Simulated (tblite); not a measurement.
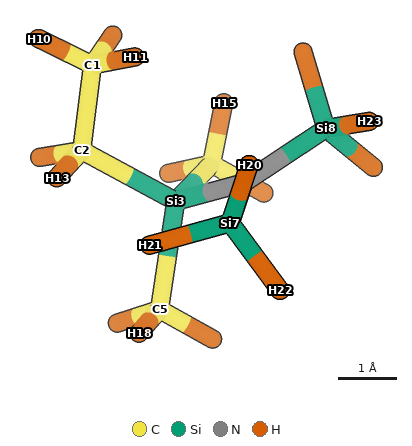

*The structure as given in the input (stick view, seen at a tilt; atoms are numbered from 1 in the order of the input).*

## Frequency calculation of C₄H₁₇NSi₃

- system: C₄H₁₇NSi₃
- method: GFN2-xTB harmonic vibrations, gas phase (tblite 0.8.0)

It belongs to a series of runs on one base structure; here: constitutional isomer.

## The program's output
```
mode    cm-1     km/mol
  1     -15.4      0.32
  2      32.0      0.26
  3      51.0      0.51
  4      72.1      0.14
  5      96.8      0.01
  6     113.1      0.66
  7     142.6      0.13
  8     146.4      0.57
  9     156.5      1.01
 10     174.6      1.93
 11     187.5      4.51
 12     212.5      2.30
 13     217.2      1.21
 14     242.7     10.84
 15     258.6      4.47
 16     320.8     14.56
 17     465.8      1.27
 18     560.8      1.29
 19     569.7     11.49
 20     580.7     55.37
 21     591.7    120.41
 22     648.8      2.43
 23     706.3     15.19
 24     726.2     15.20
 25     746.8      1.72
 26     773.0     55.22
 27     778.3     47.42
 28     783.7     81.16
 29     784.3     50.52
 30     787.8    241.95
 31     792.8    383.15
 32     817.7    374.85
 33     826.0    391.97
 34     838.5    180.71
 35     847.8    185.53
 36     942.6    619.66
 37     968.7    273.46
 38     979.6    227.98
 39    1019.0     18.16
 40    1076.7     12.36
 41    1243.1      6.73
 42    1290.4      7.16
 43    1369.5     23.58
 44    1373.3     14.99
 45    1413.0      0.24
 46    1481.6      1.58
 47    1486.1      0.82
 48    1487.1      0.83
 49    1490.0      0.21
 50    1491.6      1.07
 51    1510.0      2.43
 52    1510.5      2.13
 53    2206.8     31.80
 54    2215.8    723.66
 55    2221.1    247.77
 56    2235.9    202.59
 57    2254.8    179.88
 58    2259.3    520.50
 59    2972.0     45.81
 60    2986.7     25.72
 61    3007.7     60.10
 62    3029.6     49.16
 63    3034.4     23.47
 64    3042.6      3.46
 65    3043.7     15.81
 66    3047.0     70.36
 67    3051.7     26.76
 68    3053.4     42.57
 69    3057.9     25.87
```

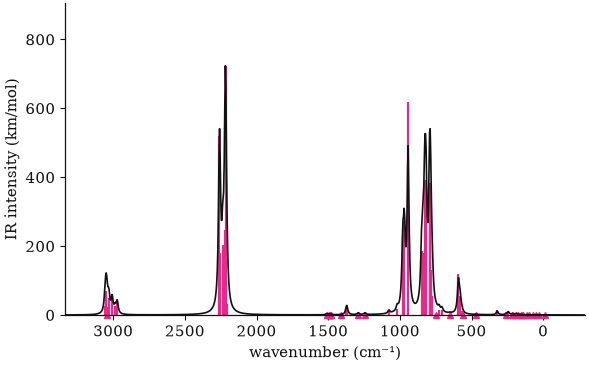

*Harmonic infrared spectrum, unscaled: sticks (degenerate modes added up, dark ones marked on the axis) with a Lorentzian envelope of 16 cm⁻¹ full width, scaled to the tallest stick; imaginary modes are drawn at negative wavenumbers.*

69 modes from 15i to 3058 cm⁻¹, 1 imaginary beyond 8i (15i cm⁻¹): not a clean minimum; so soft a mode can be a shallow saddle, an incomplete relaxation or noise of the force constants. The strongest line is at 2216 cm⁻¹ (724 km/mol).

This output came from the following input.

## Input
```
{"job": {"kind": "ir", "xc": "GFN2-xTB", "basis": "xTB"}, "charge": 0, "multiplicity": 1}
C     -1.255555     2.187207    -0.522640
C     -1.577815     1.041033     0.430335
Si    -0.527935    -0.524248     0.095748
C     -1.008213    -1.263811    -1.589179
C     -0.837946    -1.826864     1.451309
N      1.172690    -0.068090     0.108907
Si     1.912599     0.427557     1.608944
Si     2.140097    -0.163121    -1.338347
H     -1.492849     1.911082    -1.547447
H     -1.826782     3.079479    -0.269377
H     -0.196515     2.429684    -0.472144
H     -2.639691     0.801993     0.354439
H     -1.409869     1.379135     1.453434
H     -0.454236    -2.173240    -1.795196
H     -0.813098    -0.570369    -2.399525
H     -2.065172    -1.510251    -1.612271
H     -0.242120    -2.717362     1.277789
H     -0.575218    -1.444586     2.431981
H     -1.880461    -2.127673     1.480763
H      2.771538     1.582897     1.344749
H      0.858088     0.805432     2.548578
H      2.700878    -0.682192     2.155713
H      3.481283     0.321712    -1.016021
H      2.213619    -1.553828    -1.795645
H      1.541748     0.682568    -2.375763
```

The first line tells a small driver script what to run in tblite; the rest is the geometry in Å.

Run as:
```bash
OMP_NUM_THREADS=1 python <driver script> task.json out
```

## Key numbers

- outcome: converged
- total energy: −691.1672 eV
- zero-point energy: 121.3770 kcal/mol
- hardware: 1 CPU thread, shared host
- wall time: 7.2 s
- peak memory: 0.18 GiB

Hardware used: one thread of Intel Xeon at 2.5 GHz. The machine was shared with other jobs.
